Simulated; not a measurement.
# (ZnO)3(SiC)1 [0001] superlattice, started as wurtzite: following an unstable mode, part 2 of 3

Aim: this structure of (ZnO)3(SiC)1 [0001] superlattice, started as wurtzite is to be tested for unstable modes, and one is followed downhill.

DFT PBEsol, scalar-relativistic, plane waves, PAW.

So far. Step 4 (The mode frozen in, largest atomic shift 0.14 Å): The run ends at a pressure of 0.65 GPa, with forces up to 0.35 eV/Å. Step 5 (Energy along the mode, all amplitudes (two of the runs …): The lowest of the steps tried is at 0.14 Å, 6.17 meV/atom below the parent; the bottom of the well need not coincide with a step.

The structure was built from a prototype and need not be the compound's stable phase.

## Step 6: Relaxing from the distorted cell

Starting from the lowest point found, all atoms and the cell are let go, so that strain and other modes of the same symmetry can join in.

Input file input.yaml:

```yaml
crystal:
  lattice:
    - [3.2503304868, 0.0, 0.0]
    - [-1.6251652434, 2.8148687723, 0.0]
    - [0.0, 0.0, 10.3752977747]
  atoms:
    - { symbol: C, position: [0.6659842825, 0.3319001649, 0.9327406066] }
    - { symbol: O, position: [0.3335217502, 0.6670623868, 0.1958629007] }
    - { symbol: O, position: [0.6676409616, 0.3353795834, 0.4414628158] }
    - { symbol: O, position: [0.357005434, 0.7163836846, 0.6937306598] }
    - { symbol: Si, position: [0.6524963153, 0.3035722393, 0.7649120669] }
    - { symbol: Zn, position: [0.3328721429, 0.6656980575, 0.9954554869] }
    - { symbol: Zn, position: [0.6667817374, 0.3335750091, 0.2403735751] }
    - { symbol: Zn, position: [0.3338146361, 0.6676775165, 0.4854618882] }
kpoints:
  mp_grid: { grid: [12, 12, 4] }
hamiltonian:
  xc: pbesol
scf:
  occupations: { method: methfessel_paxton, width: 0.2 }
output:
  forces: true
  stress: true
  eigenvalues: true
relax:
  adjacent_minimum: "off"
  f_tol: 0.002
  max_steps: 120
  cell: { stress_tol: 0.03 }
```

Started as:

```sh
> dft run input.yaml --threads 4 --pin off --max-ram 14336MiB --backend cpu --events-out ev --progress --plain --runs-dir out
```

Numbers of over 12 decimals in the logs are rounded to 6 here.

The log of the run:

```text
[...]
Crystal: 8 atoms, lattice volume = 94.926 Å³
Basis set: ecut = 420 eV, 1895 PW (Γ), exchange–correlation on 48×48×144 points (8 copies of the dense FFT grid, shifted against one another)
Bands: 39, of which v1, the nominal top of the filled ones, is band 31 counted from 1 (30 counted from 0)
Symmetry: 1 space group operations
[...]
k-points: 292 of 576 (time reversal used)
[...]
SCF iter   1: F=—  HF=-12391.602280 eV  |F-HF|=—  |Δ(HF+E_count)|=         —  Δρ=1.43e-2  dr2=2.62e-1  ethr=1.77e-3  ⟨swp⟩=5.8  Hψ=49082  notcnv=0
[...]
SCF iter   9: F=-12391.547251 eV  HF=-12391.547251 eV  |F-HF|=7.06e-8  |Δ(HF+E_count)|=   1.04e-8  S|Δr|=    0.00e0  Δρ=1.01e-5  dr2=7.84e-8  ethr=1.61e-10  ⟨swp⟩=10.3  Hψ=50716  notcnv=0
SCF 1 converged in 9 iterations: F = -12391.547251 eV  dr2 = 7.84e-8
[...]
relax step   1: F+E_penalty+E_count = -12391.54725076 eV  Δ(F+E_penalty+E_count) = +0.000e0 eV  max|allowed force component| = 2.567e-1 eV/Å  Δτ_max = 0.0000 Å  P = +0.654 GPa  Ω = 94.926 Å³  (9 SCF iters, dr2 threshold 1.00e-7 eV, accepted)
Crystal: 8 atoms, lattice volume = 95.272 Å³
Basis set: ecut = 420 eV, 1901 PW (Γ), exchange–correlation on 48×48×144 points (8 copies of the dense FFT grid, shifted against one another)
[...]
iter 1 solved again at ethr=1.49e-5 eV; its pass at ethr=3.10e-3 eV (dr2=9.25e-3 eV) is discarded
[...]
SCF iter   6: F=-12391.564276 eV  HF=-12391.564277 eV  |F-HF|=1.42e-7  |Δ(HF+E_count)|=   4.75e-7  S|Δr|=    0.00e0  Δρ=1.70e-5  dr2=2.20e-7  ethr=1.29e-9  ⟨swp⟩=6.4  Hψ=48636  notcnv=0
SCF 2 converged in 6 iterations: F = -12391.564276 eV  dr2 = 2.20e-7
relax step   2: F+E_penalty+E_count = -12391.56427648 eV  Δ(F+E_penalty+E_count) = -1.703e-2 eV  max|allowed force component| = 3.429e-1 eV/Å  Δτ_max = 0.0309 Å  P = +0.240 GPa  Ω = 95.272 Å³  energy of the carried Pulay correction = -1.269e-3 eV  (6 SCF iters, dr2 threshold 8.00e-7 eV, accepted)
Crystal: 8 atoms, lattice volume = 96.012 Å³
Basis set: ecut = 420 eV, 1913 PW (Γ), exchange–correlation on 48×48×144 points (8 copies of the dense FFT grid, shifted against one another)
[...]
SCF iter   7: F=-12391.600296 eV  HF=-12391.600296 eV  |F-HF|=4.56e-7  |Δ(HF+E_count)|=   2.22e-7  S|Δr|=    0.00e0  Δρ=2.92e-5  dr2=5.75e-7  ethr=1.29e-9  ⟨swp⟩=10.2  Hψ=62564  notcnv=0
SCF 3 converged in 7 iterations: F = -12391.600296 eV  dr2 = 5.75e-7
relax step   3: F+E_penalty+E_count = -12391.60029551 eV  Δ(F+E_penalty+E_count) = -3.602e-2 eV  max|allowed force component| = 3.345e-1 eV/Å  Δτ_max = 0.1051 Å  P = -0.022 GPa  Ω = 96.012 Å³  energy of the carried Pulay correction = -3.970e-3 eV  (7 SCF iters, dr2 threshold 8.00e-7 eV, accepted)
[... from here on, the SCF cycles and remarks between the steps are left out ...]
relax step   4: F+E_penalty+E_count = -12391.61311053 eV  Δ(F+E_penalty+E_count) = -1.282e-2 eV  max|allowed force component| = 2.291e-1 eV/Å  Δτ_max = 0.0333 Å  P = -0.077 GPa  Ω = 96.334 Å³  energy of the carried Pulay correction = -5.136e-3 eV  (6 SCF iters, dr2 threshold 8.00e-7 eV, accepted)
relax step   5: F+E_penalty+E_count = -12391.65082613 eV  Δ(F+E_penalty+E_count) = -3.772e-2 eV  max|allowed force component| = 2.920e-1 eV/Å  Δτ_max = 0.1117 Å  P = +0.271 GPa  Ω = 96.382 Å³  energy of the carried Pulay correction = -5.312e-3 eV  (7 SCF iters, dr2 threshold 8.00e-7 eV, accepted)
relax step   6: F+E_penalty+E_count = -12391.73064151 eV  Δ(F+E_penalty+E_count) = -7.982e-2 eV  max|allowed force component| = 5.517e-1 eV/Å  Δτ_max = 0.1921 Å  P = -0.976 GPa  Ω = 96.500 Å³  energy of the carried Pulay correction = -5.738e-3 eV  (7 SCF iters, dr2 threshold 8.00e-7 eV, accepted)
relax step   7: F+E_penalty+E_count = -12391.78515308 eV  Δ(F+E_penalty+E_count) = -5.451e-2 eV  max|allowed force component| = 4.159e-1 eV/Å  Δτ_max = 0.1333 Å  P = +1.928 GPa  Ω = 95.178 Å³  energy of the carried Pulay correction = -9.240e-4 eV  (7 SCF iters, dr2 threshold 8.00e-7 eV, accepted)
relax step   8: F+E_penalty+E_count = -12391.55509031 eV  Δ(F+E_penalty+E_count) = +2.301e-1 eV  max|allowed force component| = 1.560e0 eV/Å  Δτ_max = 0.1958 Å  P = +0.865 GPa  Ω = 97.149 Å³  energy of the carried Pulay correction = -8.076e-3 eV  (8 SCF iters, dr2 threshold 8.00e-7 eV, rejected (line search))
relax step   9: F+E_penalty+E_count = -12391.84649585 eV  Δ(F+E_penalty+E_count) = -6.134e-2 eV  max|allowed force component| = 1.555e-1 eV/Å  Δτ_max = 0.0979 Å  P = -0.007 GPa  Ω = 96.363 Å³  energy of the carried Pulay correction = -5.242e-3 eV  (12 SCF iters, accepted)
relax step  10: F+E_penalty+E_count = -12391.85941019 eV  Δ(F+E_penalty+E_count) = -1.291e-2 eV  max|allowed force component| = 1.945e-1 eV/Å  Δτ_max = 0.0974 Å  P = -0.002 GPa  Ω = 96.205 Å³  energy of the carried Pulay correction = -4.669e-3 eV  (7 SCF iters, dr2 threshold 8.00e-7 eV, accepted)
relax step  11: F+E_penalty+E_count = -12391.85781897 eV  Δ(F+E_penalty+E_count) = +1.591e-3 eV  max|allowed force component| = 5.241e-1 eV/Å  Δτ_max = 0.1476 Å  P = -0.669 GPa  Ω = 95.862 Å³  energy of the carried Pulay correction = -3.422e-3 eV  (7 SCF iters, dr2 threshold 8.00e-7 eV, rejected (line search))
relax step  12: F+E_penalty+E_count = -12391.87071795 eV  Δ(F+E_penalty+E_count) = -1.131e-2 eV  max|allowed force component| = 6.931e-2 eV/Å  Δτ_max = 0.0738 Å  P = -0.058 GPa  Ω = 96.052 Å³  energy of the carried Pulay correction = -4.112e-3 eV  (12 SCF iters, accepted)
relax step  13: F+E_penalty+E_count = -12391.87398422 eV  Δ(F+E_penalty+E_count) = -3.266e-3 eV  max|allowed force component| = 1.622e-2 eV/Å  Δτ_max = 0.0500 Å  P = +0.012 GPa  Ω = 95.851 Å³  energy of the carried Pulay correction = -3.385e-3 eV  (6 SCF iters, dr2 threshold 3.00e-7 eV, accepted)
relax step  14: F+E_penalty+E_count = -12391.87399902 eV  Δ(F+E_penalty+E_count) = -1.481e-5 eV  max|allowed force component| = 2.767e-2 eV/Å  Δτ_max = 0.0050 Å  P = -0.046 GPa  Ω = 95.851 Å³  energy of the carried Pulay correction = -3.384e-3 eV  (6 SCF iters, dr2 threshold 1.64e-8 eV, accepted)
relax step  15: F+E_penalty+E_count = -12391.87408943 eV  Δ(F+E_penalty+E_count) = -9.041e-5 eV  max|allowed force component| = 4.749e-3 eV/Å  Δτ_max = 0.0022 Å  P = -0.005 GPa  Ω = 95.839 Å³  energy of the carried Pulay correction = -3.341e-3 eV  (5 SCF iters, dr2 threshold 4.78e-8 eV, accepted)
relax step  16: F+E_penalty+E_count = -12391.87410627 eV  Δ(F+E_penalty+E_count) = -1.684e-5 eV  max|allowed force component| = 1.780e-3 eV/Å  Δτ_max = 0.0003 Å  P = -0.001 GPa  Ω = 95.835 Å³  energy of the carried Pulay correction = -3.326e-3 eV  (5 SCF iters, dr2 threshold 1.41e-9 eV, accepted)
relax step  17: F+E_penalty+E_count = -12391.92231055 eV  Δ(F+E_penalty+E_count) = -4.820e-2 eV  max|allowed force component| = 1.536e-2 eV/Å  Δτ_max = 0.0000 Å  P = +0.591 GPa  Ω = 95.835 Å³  stress off target by 1.84e0 GPa  SCF on the basis re-selected at this cell (its energy is not comparable with the rows above)  (9 SCF iters)
relax step  18: F+E_penalty+E_count = -12391.93100742 eV  Δ(F+E_penalty+E_count) = -8.697e-3 eV  max|allowed force component| = 1.613e-1 eV/Å  Δτ_max = 0.0558 Å  P = -0.478 GPa  Ω = 96.173 Å³  energy of the carried Pulay correction = -1.209e-3 eV  (6 SCF iters, dr2 threshold 8.00e-7 eV, accepted)
relax step  19: F+E_penalty+E_count = -12391.93481313 eV  Δ(F+E_penalty+E_count) = -3.806e-3 eV  max|allowed force component| = 2.814e-2 eV/Å  Δτ_max = 0.0311 Å  P = -0.039 GPa  Ω = 96.044 Å³  energy of the carried Pulay correction = -7.564e-4 eV  (6 SCF iters, dr2 threshold 8.00e-7 eV, accepted)
relax step  20: F+E_penalty+E_count = -12391.93496946 eV  Δ(F+E_penalty+E_count) = -1.563e-4 eV  max|allowed force component| = 5.848e-3 eV/Å  Δτ_max = 0.0059 Å  P = -0.004 GPa  Ω = 96.022 Å³  energy of the carried Pulay correction = -6.795e-4 eV  (6 SCF iters, dr2 threshold 4.95e-8 eV, accepted)
relax step  21: F+E_penalty+E_count = -12391.93500111 eV  Δ(F+E_penalty+E_count) = -3.166e-5 eV  max|allowed force component| = 3.081e-3 eV/Å  Δτ_max = 0.0016 Å  P = +0.001 GPa  Ω = 96.016 Å³  energy of the carried Pulay correction = -6.579e-4 eV  (7 SCF iters, dr2 threshold 2.14e-9 eV, accepted)
relax step  22: F+E_penalty+E_count = -12391.93500745 eV  Δ(F+E_penalty+E_count) = -6.338e-6 eV  max|allowed force component| = 1.708e-3 eV/Å  Δτ_max = 0.0006 Å  P = -0.001 GPa  Ω = 96.015 Å³  energy of the carried Pulay correction = -6.523e-4 eV  (6 SCF iters, dr2 threshold 5.93e-10 eV, accepted)
relax step  23: F+E_penalty+E_count = -12391.93722153 eV  Δ(F+E_penalty+E_count) = -2.214e-3 eV  max|allowed force component| = 1.924e-3 eV/Å  Δτ_max = 0.0000 Å  P = +0.021 GPa  Ω = 96.015 Å³  stress off target by 1.81e-1 GPa  SCF on the basis re-selected at this cell (its energy is not comparable with the rows above)  (7 SCF iters)
relax step  24: F+E_penalty+E_count = -12391.93751365 eV  Δ(F+E_penalty+E_count) = -2.921e-4 eV  max|allowed force component| = 4.208e-3 eV/Å  Δτ_max = 0.0075 Å  P = +0.018 GPa  Ω = 95.984 Å³  energy of the carried Pulay correction = +1.199e-4 eV  (6 SCF iters, dr2 threshold 8.22e-8 eV, accepted)
relax step  25: F+E_penalty+E_count = -12391.93745607 eV  Δ(F+E_penalty+E_count) = +5.758e-5 eV  max|allowed force component| = 2.101e-3 eV/Å  Δτ_max = 0.0020 Å  P = -0.003 GPa  Ω = 96.001 Å³  energy of the carried Pulay correction = +5.724e-5 eV  (6 SCF iters, dr2 threshold 2.47e-9 eV, accepted)
relax step  26: F+E_penalty+E_count = -12391.93747072 eV  Δ(F+E_penalty+E_count) = -1.465e-5 eV  max|allowed force component| = 1.696e-3 eV/Å  Δτ_max = 0.0004 Å  P = +0.003 GPa  Ω = 95.997 Å³  energy of the carried Pulay correction = +7.120e-5 eV  (7 SCF iters, dr2 threshold 2.76e-10 eV, accepted)
[...]
SCF iter   6: F=-12391.937441 eV  HF=-12391.937441 eV  |F-HF|=3.64e-12  |Δ(HF+E_count)|=  3.09e-11  S|Δr|=    0.00e0  Δρ=7.10e-8  dr2=3.50e-12  ethr=1.00e-12  ⟨swp⟩=6.4  Hψ=51421  notcnv=0
SCF 27 converged in 6 iterations: F = -12391.937441 eV  dr2 = 3.50e-12
relax step  27: F+E_penalty+E_count = -12391.93744088 eV  Δ(F+E_penalty+E_count) = +2.984e-5 eV  max|allowed force component| = 1.659e-3 eV/Å  Δτ_max = 0.0000 Å  P = +0.003 GPa  Ω = 95.997 Å³  stress off target by 1.77e-2 GPa  SCF on the basis re-selected at this cell (its energy is not comparable with the rows above)  (6 SCF iters)
basis re-selected at this cell: Δ(F+E_penalty+E_count) = +2.984e-5 eV, ΔP = -0.000 GPa vs the last step (what re-selecting the basis moved, of the pressure what is left beyond the Pulay correction that the steps carried, after the strain that the cell walked since its last selection, with what the two solves' SCF thresholds leave and, on support functions, any second-order correction that the steps lacked; it is no m [...]
SCF converged after 6 iterations
[...]
Free energy (F): -12391.937441 eV
[...]
Internal energy: -12391.941799 eV  (E = F + TS)
E sigma→0 (E₀):  -12391.938530 eV
Entropy (-TS):   0.004358 eV (0.545 meV/atom)
Fermi energy:    8.959340 eV
[...]
--- Forces (eV/Å), atoms counted from 1 ---
  atom   1  C      0.00010757    -0.00003319    -0.00007641
  atom   2  O     -0.00010995     0.00007510     0.00019305
  atom   3  O     -0.00006131     0.00001458     0.00005915
  atom   4  O     -0.00037124     0.00023429    -0.00165885
  atom   5  Si     0.00037986    -0.00025622     0.00150402
  atom   6  Zn    -0.00006203     0.00003781    -0.00023363
  atom   7  Zn     0.00012452    -0.00007349    -0.00026206
  atom   8  Zn    -0.00000739     0.00000109     0.00047481
  max |Σ_I F_I| component: 7.13e-8 eV/Å
--- Stress (GPa, compression-positive) ---
        0.004832      -0.002966       0.011809
       -0.002964       0.001935      -0.006823
        0.011806      -0.006824       0.000816
  P = ⅓ Tr σ = 0.0025 GPa (0.025 kbar)
--- Band table (eV; the first three rows and the last of 292) ---
  k-point 0: bands = [... 27 lower, 6.7122, 7.2008, 7.2048, 8.7747, 9.5674, 10.1215, 10.9344, 12.4743, ... 4 higher]
  k-point 1: bands = [... 27 lower, 6.7119, 7.2050, 7.5669, 8.8027, 9.3840, 10.1216, 10.9977, 12.4795, ... 4 higher]
  k-point 2: bands = [... 27 lower, 6.7116, 7.2052, 7.8313, 8.8853, 9.1349, 10.1216, 11.0531, 12.4850, ... 4 higher]
  k-point 291: bands = [... 27 lower, 5.8406, 5.9876, 6.1939, 8.7242, 8.9958, 10.6207, 12.9411, 13.3617, ... 4 higher]
--- Relaxed structure (24 steps of the walk, 22 accepted, 3 SCFs on fresh bases) ---
  F+E_penalty+E_count = -12391.93744088 eV   max|allowed force component| = 1.659e-3 eV/Å   (the final SCF, on the basis selected at the relaxed cell)
  cell:  # Å, volume = 95.9974 Å³
    - [3.407246, -0.179385, 0.256817]
    - [-1.858975, 2.861022, -0.256821]
    - [0.819779, -0.473313, 10.276462]
  atoms:
    - { symbol: C, position: [0.746529, 0.257381, 0.940027] }
    - { symbol: O, position: [0.361339, 0.642571, 0.198133] }
    - { symbol: O, position: [0.599247, 0.404695, 0.440373] }
    - { symbol: O, position: [0.218230, 0.785694, 0.692104] }
    - { symbol: Si, position: [0.734341, 0.269583, 0.774516] }
    - { symbol: Zn, position: [0.412591, 0.591309, 0.994175] }
    - { symbol: Zn, position: [0.663510, 0.340413, 0.235255] }
    - { symbol: Zn, position: [0.274329, 0.729603, 0.475418] }
```

The job ended after 15 min (4 threads of Arm Neoverse V1, shared host; peak memory 1.1 GiB).

Step by step (22 of 27):

```csv
step,energy less that of the first step (eV),largest force component (eV/Å),pressure (GPa),volume (Å³)
1,0.0000,0.2567,0.65,94.93
2,-0.0170,0.3429,0.24,95.27
3,-0.0530,0.3345,-0.02,96.01
5,-0.1036,0.2920,0.27,96.38
6,-0.1834,0.5517,-0.98,96.50
7,-0.2379,0.4158,1.93,95.18
8,-0.0078,1.5597,0.86,97.15
10,-0.3122,0.1945,0.00,96.20
11,-0.3106,0.5241,-0.67,95.86
12,-0.3235,0.0693,-0.06,96.05
13,-0.3267,0.0162,0.01,95.85
15,-0.3268,0.0047,0.00,95.84
16,-0.3269,0.0018,0.00,95.84
17*,-0.3751,0.0154,0.59,95.84
18,-0.3838,0.1613,-0.48,96.17
20,-0.3877,0.0058,0.00,96.02
21,-0.3877,0.0031,0.00,96.02
22,-0.3878,0.0017,0.00,96.02
23*,-0.3900,0.0019,0.02,96.02
25,-0.3902,0.0021,0.00,96.00
26,-0.3902,0.0017,0.00,96.00
27*,-0.3902,0.0017,0.00,96.00
```

Relaxation steps marked * repeat the geometry before them on a plane-wave basis chosen anew for their cell, so energy and pressure can jump there. Other such steps can lie between the rows shown. Relaxation steps 8, 11 were tried and not accepted.

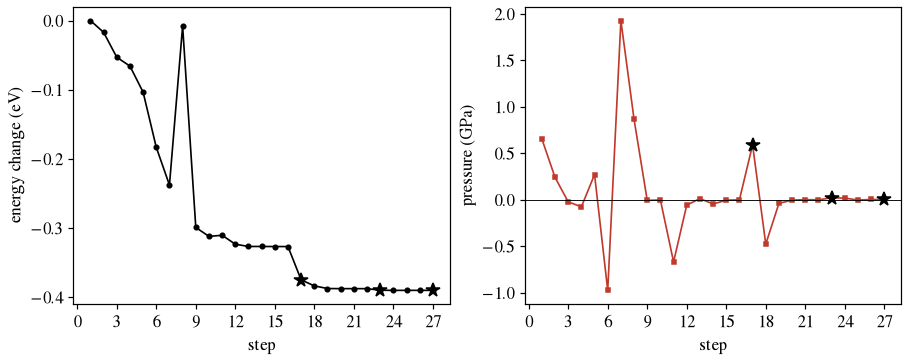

Energy and pressure along the relaxation. Stars mark steps on a basis chosen anew.

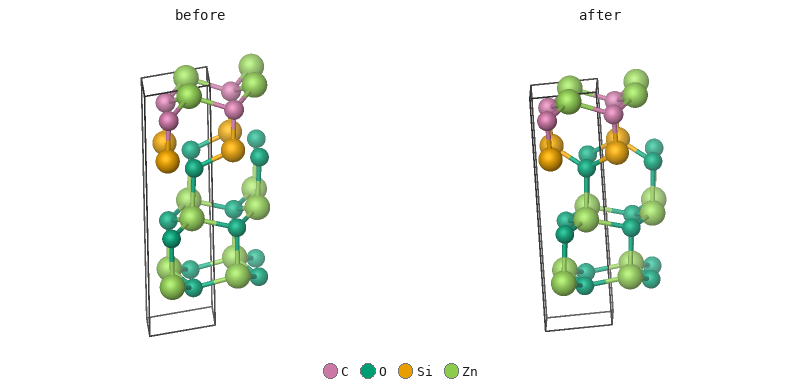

Before and after, at one scale.

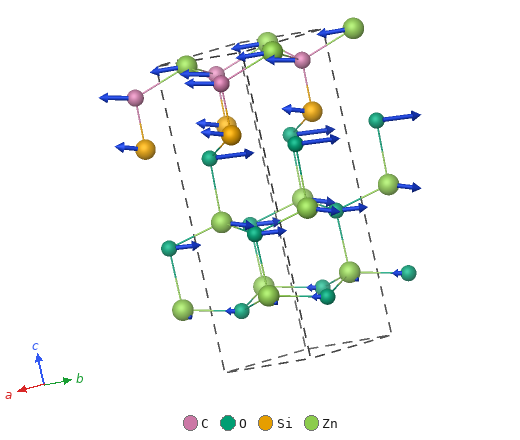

Displacements in the relaxation, exaggerated, measured against the changing cell; the longest in the cell stands for 0.65 Å. 2×2×1 cells are drawn.

| cell as run | before | after | change |
| --- | --- | --- | --- |
| a (Å) | 3.250 | 3.422 | +5.3 % |
| b (Å) | 3.250 | 3.422 | +5.3 % |
| c (Å) | 10.375 | 10.320 | -0.5 % |
| α (°) | 90.00 | 98.99 | +10.0 % |
| β (°) | 90.00 | 81.01 | -10.0 % |
| γ (°) | 120.00 | 126.19 | +5.2 % |
| volume (Å³/atom) | 11.87 | 12.00 | +1.1 % |

The atoms that moved most (Å, as changes of fractional coordinates times the final cell):

| atom | dx | dy | dz | length |
| --- | --- | --- | --- | --- |
| O4 | -0.603 | 0.224 | -0.070 | 0.647 |
| C1 | 0.419 | -0.231 | 0.115 | 0.492 |
| Zn6 | 0.409 | -0.227 | 0.026 | 0.468 |
| O3 | -0.363 | 0.211 | -0.047 | 0.422 |
| Zn8 | -0.326 | 0.193 | -0.134 | 0.402 |
| Si5 | 0.350 | -0.116 | 0.128 | 0.391 |
| O2 | 0.142 | -0.076 | 0.037 | 0.165 |
| Zn7 | -0.028 | 0.023 | -0.055 | 0.066 |

Numbers from this step:

```yaml
pressure: 0.002528 GPa
volume_per_atom: 12.00 Å³
```

The distorted start has space group P1; the relaxation ends in Cm.

## Step 7: The new phase in its own primitive cell

The relaxed structure is symmetrised, reduced to its primitive cell and relaxed tightly, as its phonons need.

Input file input.yaml:

```yaml
crystal:
  lattice:
    - [3.051269639, -1.5482507642, 0.0]
    - [3.051269639, 1.5482507642, 0.0]
    - [-1.8081948246, 0.0, 10.1603227221]
  atoms:
    - { symbol: C, position: [0.2534706144, 0.2534706144, 0.9400271751] }
    - { symbol: O, position: [0.638660731, 0.638660731, 0.1981331373] }
    - { symbol: O, position: [0.4007682438, 0.4007682438, 0.4403730027] }
    - { symbol: O, position: [0.781776466, 0.781776466, 0.6921039075] }
    - { symbol: Si, position: [0.2656657451, 0.2656657451, 0.7745156633] }
    - { symbol: Zn, position: [0.5874033039, 0.5874033039, 0.9941746267] }
    - { symbol: Zn, position: [0.3364963204, 0.3364963204, 0.2352546517] }
    - { symbol: Zn, position: [0.7256813378, 0.7256813378, 0.4754178356] }
kpoints:
  mp_grid: { grid: [14, 14, 4] }
hamiltonian:
  xc: pbesol
scf:
  occupations: { method: methfessel_paxton, width: 0.2 }
output:
  forces: true
  stress: true
  eigenvalues: true
relax:
  adjacent_minimum: "off"
  f_tol: 0.001
  max_steps: 60
  cell: { stress_tol: 0.01 }
```

The log of the run:

```text
[...]
Crystal: 8 atoms, lattice volume = 95.997 Å³
Basis set: ecut = 420 eV, 1865 PW (Γ), exchange–correlation on 48×48×144 points (8 copies of the dense FFT grid, shifted against one another)
Bands: 39, of which v1, the nominal top of the filled ones, is band 31 counted from 1 (30 counted from 0)
Symmetry: 2 space group operations
[...]
k-points: 219 of 784 (time reversal used)
[...]
atoms:
    - { symbol: C, position: [0.253377, 0.253377, 0.940030] }
    - { symbol: O, position: [0.638764, 0.638764, 0.198131] }
    - { symbol: O, position: [0.400904, 0.400904, 0.440392] }
    - { symbol: O, position: [0.781775, 0.781775, 0.692133] }
    - { symbol: Si, position: [0.265309, 0.265309, 0.774396] }
    - { symbol: Zn, position: [0.587295, 0.587295, 0.994136] }
    - { symbol: Zn, position: [0.336549, 0.336549, 0.235268] }
    - { symbol: Zn, position: [0.725950, 0.725950, 0.475514] }
[key lines of the parts left out:]
SCF converged after 6 iterations
Free energy (F): -12391.938451 eV
Fermi energy:    8.976041 eV
P = ⅓ Tr σ = 0.0005 GPa (0.005 kbar)
```

It took 2.7 min on 4 threads; peak memory 0.9 GiB.

Little changed from the start: no atom moved by 0.005 Å and no cell edge by 0.1 %.

This step gave:

| Quantity | Value |
| --- | --- |
| pressure | 5.07e-4 GPa |
| gap on the k-mesh | 0.04024 eV |
| direct gap on mesh | 0.04050 eV |

The largest force component left is 0.65 meV/Å and the pressure is 0.001 GPa, within the tolerances set. The cell now holds 12.00 Å³/atom.

[end of part 2 of 3]

[Logs are printed without paths, hosts, clocks, repeated set-up lines and the standing remarks that a program may print on its own settings, such as how far it seeks lower states.]

[Hosts, paths, dates, database ids (printed as entryN), source tags and the programs' standing remarks are cut or masked in the printed files.]
